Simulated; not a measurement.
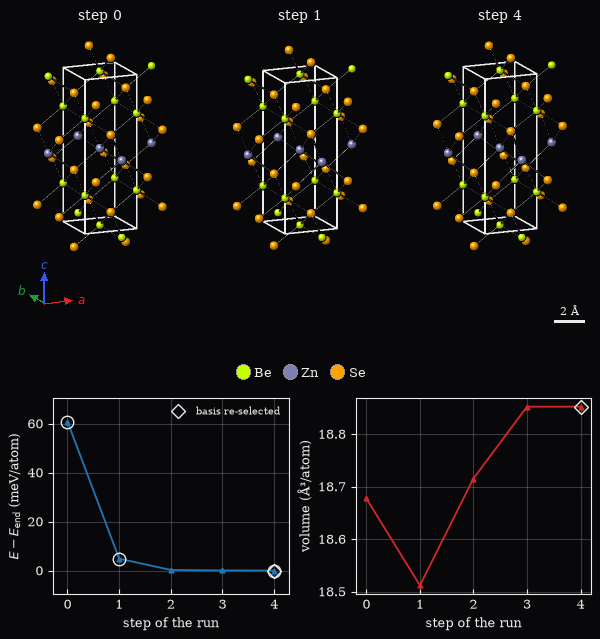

Frames of a relaxation of a crystal of Be3ZnSe4 (a generated structure, set up in P-4m2) (coarse preliminary run), marked on the history of the run. Style: ball-and-stick. Shown: the cell of the calculation, slightly off an axis.

Level of theory: DFT PBE, scalar-relativistic, plane waves, PAW. (plane-wave cutoff 420 eV; k-point mesh 4 × 4 × 2; occupations gaussian; smearing width 0.1 eV; no spin polarisation; cell and atoms relaxed; force threshold 0.04 eV/Å; at most 70 steps)

Question: Describe the path.

Answer: The energy falls by 60.8 meV per atom in 3 accepted moves (4 points after the start). Largest force component: 2.2 eV/Å at the start, 0.011 eV/Å at the end. The pressure goes from 2.06 to −0.07 GPa. The SCF was repeated once at an unchanged geometry on a basis and grid sized afresh for the cell, which shifted the energy by less than 0.05 meV per atom at most. The largest moves relative to the cell, 0.23 Å, are those of Se atoms. By element the largest moves are Se 0.23 Å, Be 0.13 Å. Zn stays in place. Cell: a = b 3.752 → 3.761 Å (+0.2 %), c 10.613 → 10.665 Å (+0.5 %). Volume +0.9 %. Among the contacts that change: Se–Zn 2.298 → 2.442 Å, Be–Se 2.298 → 2.254 Å. Among the angles between lasting bonds that change: Zn–Se–Zn 109.5° → 100.7°, Se–Zn–Se 109.5° → 100.7°, Se–Zn–Se 109.5° → 114.0°. The space group stays P-4m2 (No. 115). The run took 47 s on 1 thread of Arm Neoverse V1, with other jobs on the host, peak memory 0.39 GiB. From step 0 to 1: Se atoms move most (0.19 Å), volume −0.9 %, energy −56.0 meV per atom. From step 1 to 4: Se atoms move most (0.03 Å), volume +1.8 %, energy −4.8 meV per atom.
